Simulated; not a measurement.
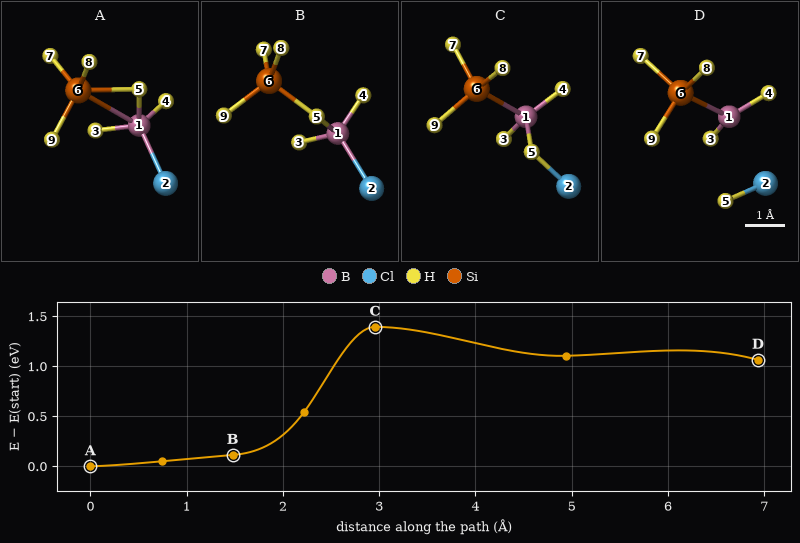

A search for the minimum-energy path of BSiH6Cl by the nudged elastic band. Images are numbered from 0 (start) to 6 (end). Frames A to D are images 0, 2, 4, 6. Style: ball-and-stick. Shown from a free direction.

Level of theory: RKS PBE0-D4/def2-SVP. Set-up: 5 movable images; climbing image.

### Describe the mechanism and the energy profile.

The energy climbs by 1.40 eV to image 4 and then falls by 0.33 eV, so the end point sits at +1.07 eV. Breaking: B1–H5 (1.33 → 1.65 at the top → 2.70 Å), H5–Si6 (1.61 → 2.16 at the top → 3.02 Å). Forming: Cl2–H5 (2.53 → 1.37 at the top → 1.29 Å). The band converged in 21 iterations. The largest component of the band force went from 3.2 to 0.047 eV/Å. The climbing image converged on the top of the path. The largest force component is 0.21 eV/Å at the start and 0.27 eV/Å at the end; unless such forces sit on atoms held in place, that end is no minimum, and the barrier measured from it can be far off.

Timing: the run behind this (9 atoms in its input) took 2.2 min on 2 threads of Intel Xeon 6975P-C. Launch command: `dft run in.yaml --threads 2 --pin off --events-out ev --progress --plain --max-ram 4352MiB`. The host was shared with other jobs. The program was a development build.
